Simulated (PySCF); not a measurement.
# CH3AlO (SMILES [CH3][Al]=[O]): NEVPT2(6,6)/def2-SVP

Aim: the vertical ionisation energy of CH3AlO at NEVPT2(6,6)/def2-SVP, from 2 runs. Input form: a Python script.

The calculation is run with PySCF 2.14.0.

3 further runs of the same task are left out: 1 that didn't finish, 2 set aside as unsound or not needed.

## 1. Starting point

CH3AlO has 6 atoms, charge 0, and is taken as a singlet. SMILES: `[CH3][Al]=[O]`. The coordinates come from a PBE0-D4/def2-TZVP relaxation.

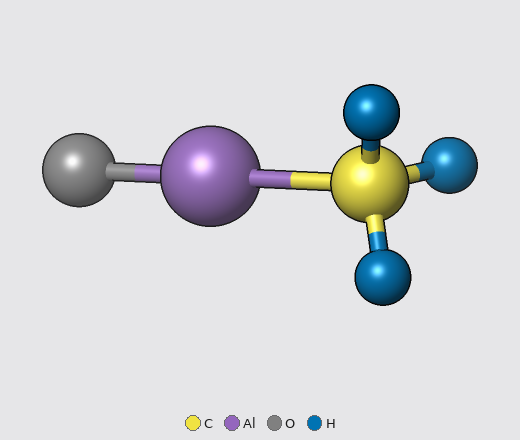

The structure, seen from a chosen angle (carbon yellow, aluminium purple, oxygen grey, hydrogen blue).

## 2. A single-point energy at NEVPT2(6,6)/def2-SVP

Contents of calc.py:

```python
import numpy
from pyscf import gto, scf, mp, mcscf, mrpt

mol = gto.M(
    atom='''
C       -0.412500       0.498200      -0.315400
Al       0.696700      -0.841400       0.532500
O        1.611700      -1.946300       1.232100
H        0.065200       1.479100      -0.263900
H       -1.383600       0.560900       0.180800
H       -0.577400       0.249400      -1.366100
''',
    basis='def2-svp',
    max_memory=1860,
    spin=0,
    verbose=3,
    charge=0,
)

myscf = scf.RHF(mol)
myscf.conv_tol = 1e-10
myscf.kernel()
if not myscf.converged:
    myscf = myscf.newton().run(myscf.mo_coeff, myscf.mo_occ)

pt = mp.MP2(scf.addons.convert_to_uhf(myscf)).run()
noons, natorbs = mcscf.addons.make_natural_orbitals(pt)
print('natural occupations', numpy.round(noons[:40], 4))
cas = mcscf.CASSCF(myscf, 6, 6)
cas.fix_spin_(ss=0.0)
cas.natorb = True
cas.kernel(natorbs)
e_pt2 = mrpt.NEVPT(cas).kernel()
e_tot = cas.e_tot + e_pt2
print(f'total energy: {e_tot:.8f} hartree')
```

Command:

```
$ OMP_NUM_THREADS=1 python calc.py
```

What it wrote:

```text
converged SCF energy = -356.200894180291
E(UMP2) = -356.622856076651  E_corr = -0.42196189635949
E(SCS-UMP2) = -356.615220430868  E_corr = -0.414326250576515
natural occupations [2.0000e+00 1.9999e+00 1.9998e+00 1.9998e+00 1.9994e+00 1.9994e+00
 1.9994e+00 1.9834e+00 1.9814e+00 1.9679e+00 1.9679e+00 1.9628e+00
 1.9489e+00 1.9432e+00 1.9432e+00 4.8800e-02 4.8800e-02 4.5700e-02
 1.6700e-02 1.6700e-02 1.5400e-02 1.3300e-02 1.2600e-02 9.7000e-03
 9.7000e-03 8.1000e-03 6.1000e-03 6.1000e-03 4.8000e-03 4.8000e-03
 4.8000e-03 3.5000e-03 3.5000e-03 2.4000e-03 2.4000e-03 2.2000e-03
 1.8000e-03 1.2000e-03 1.2000e-03 1.1000e-03]
CASSCF energy = -356.319387835058
CASCI E = -356.319387835058  E(CI) = -11.4928142551481  S^2 = 0.0000000
Sr    (-1)',   E = -0.00541665434453
Si    (+1)',   E = -0.00060928798806
Sijrs (0)  ,   E = -0.17047329662004
Sijr  (+1) ,   E = -0.00792586609189
Srsi  (-1) ,   E = -0.01489949738569
Srs   (-2) ,   E = -0.04018756817875
Sij   (+2) ,   E = -0.00150020594921
Sir   (0)' ,   E = -0.04267032730300
Nevpt2 Energy = -0.283682703861171
total energy: -356.60307054 hartree
```

Wall time 6 s (1 thread of Arm Neoverse V1, shared host); peak memory 0.17 GiB.

## 3. The doublet cation

Contents of job.py:

```python
import numpy
from pyscf import gto, scf, mp, mcscf, mrpt

mol = gto.Mole()
mol.atom = [
    ('C', (-0.412500, 0.498200, -0.315400)),
    ('Al', (0.696700, -0.841400, 0.532500)),
    ('O', (1.611700, -1.946300, 1.232100)),
    ('H', (0.065200, 1.479100, -0.263900)),
    ('H', (-1.383600, 0.560900, 0.180800)),
    ('H', (-0.577400, 0.249400, -1.366100)),
]
mol.charge = 1
mol.basis = 'def2-svp'
mol.verbose = 3
mol.spin = 1
mol.max_memory = 1860
mol.build()

mf = mol.ROHF()
mf.conv_tol = 1e-10
mf.kernel()
if not mf.converged:
    mf = mf.newton().run(mf.mo_coeff, mf.mo_occ)

pt = mp.MP2(scf.addons.convert_to_uhf(mf)).run()
noons, natorbs = mcscf.addons.make_natural_orbitals(pt)
print('natural occupations', numpy.round(noons[:40], 4))
cas = mcscf.CASSCF(mf, 6, 5)
cas.fix_spin_(ss=0.75)
cas.natorb = True
cas.kernel(natorbs)
e_pt2 = mrpt.NEVPT(cas).kernel()
energy = cas.e_tot + e_pt2
print(f'total energy: {energy:.8f} hartree')
```

Command:

```
$ OMP_NUM_THREADS=1 python job.py
```

What it wrote:

```text
converged SCF energy = -355.928765596484
E(UMP2) = -356.268492455532  E_corr = -0.339726859048279
E(SCS-UMP2) = -356.267539826157  E_corr = -0.33877422967251
natural occupations [2.0000e+00 1.9999e+00 1.9998e+00 1.9998e+00 1.9994e+00 1.9994e+00
 1.9994e+00 1.9857e+00 1.9813e+00 1.9718e+00 1.9705e+00 1.9676e+00
 1.9676e+00 1.9574e+00 9.9160e-01 2.9300e-02 2.2800e-02 1.6300e-02
 1.6200e-02 1.4800e-02 1.2700e-02 1.2100e-02 1.0700e-02 9.2000e-03
 8.7000e-03 7.4000e-03 6.0000e-03 6.0000e-03 4.1000e-03 4.0000e-03
 3.5000e-03 3.1000e-03 2.8000e-03 2.1000e-03 2.0000e-03 1.9000e-03
 1.3000e-03 1.1000e-03 1.0000e-03 1.0000e-03]
CASSCF energy = -355.970765949146
CASCI E = -355.970765949146  E(CI) = -7.47356390658121  S^2 = 0.7500000
Sr    (-1)',   E = -0.00706158067350
Si    (+1)',   E = -0.00084644501565
Sijrs (0)  ,   E = -0.15547366351831
Sijr  (+1) ,   E = -0.01769530628766
Srsi  (-1) ,   E = -0.06315670683399
Srs   (-2) ,   E = -0.01536380390910
Sij   (+2) ,   E = -0.00071143790303
Sir   (0)' ,   E = -0.03782372235189
Nevpt2 Energy = -0.298132666493123
total energy: -356.26889862 hartree
```

Wall time 8.7 s (1 thread of Arm Neoverse V1, shared host); peak memory 0.17 GiB.

## 4. Summary of results

At NEVPT2(6,6)/def2-SVP:

| quantity | value |
| --- | --- |
| singlet CH3AlO: total energy | -356.60307 Eh |
| singlet CH3AlO: dipole moment (Hartree–Fock density) | 6.17 D |
| singlet CH3AlO: HOMO energy (Hartree–Fock orbitals) | -10.44 eV |
| singlet CH3AlO: LUMO energy (Hartree–Fock orbitals) | 1.38 eV |
| singlet CH3AlO: HOMO–LUMO gap (Hartree–Fock orbitals) | 11.81 eV |
| doublet cation: total energy | -356.26890 Eh |
| vertical ionisation energy (to the doublet cation) | 9.093 eV |

**Reading.** The vertical ionisation energy comes to 9.09 eV (210 kcal/mol). Mulliken charges (singlet CH3AlO) of the mean-field density run from -0.70 on O3 to +0.92 on Al2. Mulliken charges (doublet cation) of the mean-field density run from -0.45 on C1 to +1.25 on Al2; they depend strongly on the basis.
